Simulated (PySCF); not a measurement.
BSiPH₆S, SMILES [SiH3]SBP, geometry in Å:

```xyz
10

Si    -1.6672     0.6323     0.3729
S     -0.6795    -0.1759    -1.3769
B      1.0329    -0.3415    -0.8823
P      1.8408     0.2243     0.7402
H     -0.9131     1.8146     0.8819
H     -1.7653    -0.3991     1.4465
H     -3.0299     1.0336    -0.0738
H      1.7552    -0.7465    -1.7605
H      0.8937    -0.2321     1.7015
H      2.7693    -0.8430     0.8844
```

Simulated rotational absorption lines between 2 and 20 GHz at 5 K: rigid rotor with the equilibrium constants and dipole of one optimised conformer (PBE0-D3(BJ)/def2-SVP, PySCF), commonest isotopes; no centrifugal distortion, hyperfine structure, internal rotation or nuclear-spin weights; lines within 1 MHz of each other are summed. Lines of different type are drawn apart.

What are the rotational constants, and what kind of rotor is it?

Rotational constants A, B, C = 4.940, 2.006, 1.464 GHz; Ray's κ = −0.69, an asymmetric top on the prolate side.

Assign the strongest lines, as J(Ka,Kc).

```
  GHz   upper   lower  type  relative intensity
19.60  6(1,6)  5(0,5)     b                1.00
18.30  6(0,6)  5(1,5)     b                0.85
17.04  5(1,5)  4(0,4)     b                0.71
14.93  5(0,5)  4(1,4)     b                0.51
```

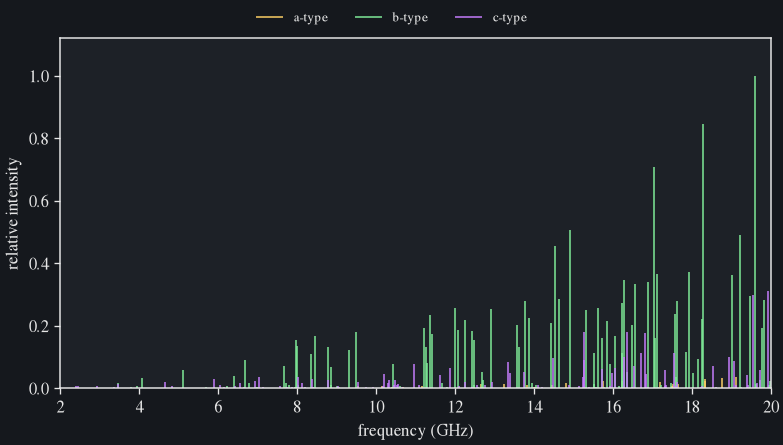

Caveats: coarse grid, loose stop and no frequency check, small forces are noise and the end may be a saddle.

The PBE0-D3(BJ)/def2-SVP geometry optimisation behind this (10 atoms in its input) took 33 s (wall time) on one thread of Arm Neoverse N1, with a peak memory of 0.41 GiB. The host was shared, so the time is rough.
